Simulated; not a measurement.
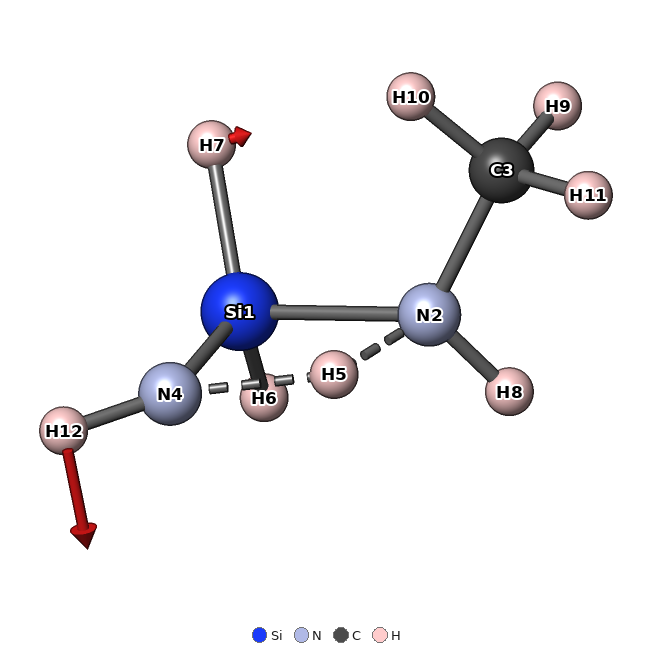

The arrows show one normal mode. Broken sticks mark bonds that form or break. Harmonic vibrations computed with RKS PBE0-D4/def2-TZVP at a stationary point of the same level. It is a saddle point of order 1.

> Estimate its harmonic wavenumber.

303 cm⁻¹; it is mode 5 of 30 counted from the lowest.

The PBE0-D4/def2-TZVP vibrational analysis behind this (12 atoms in its input) took 2 min (wall time) on 4 threads (processor not recorded). The program was a development build.
